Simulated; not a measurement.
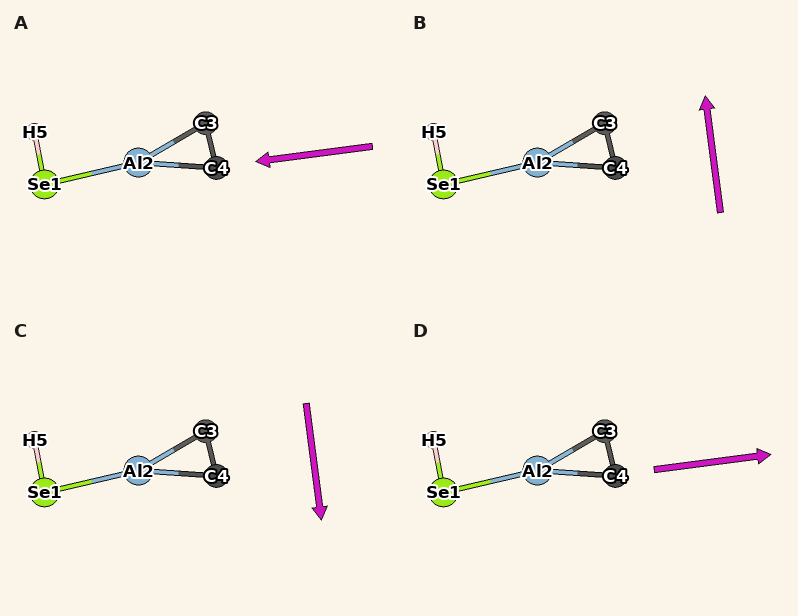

The same molecule four times, each with an arrow. Computed geometry: PBE0-D4/def2-TZVP optimisation. No frequency run is at hand to confirm it as a minimum. Method: RKS PBE0-D4/def2-TZVP.

Question: Which arrow points along the dipole moment, from the negative to the positive end?

Answer: A. The dipole moment is 4.75 D; it points from the side of C3, C4 to the side of Se1, H5 (the outermost atoms at the two ends).

Time and hardware: the PBE0-D4/def2-TZVP run behind this (5 atoms in its input) took 17 s on 2 threads of Intel Xeon Platinum 8559C. The host was shared, and the program was a development build.
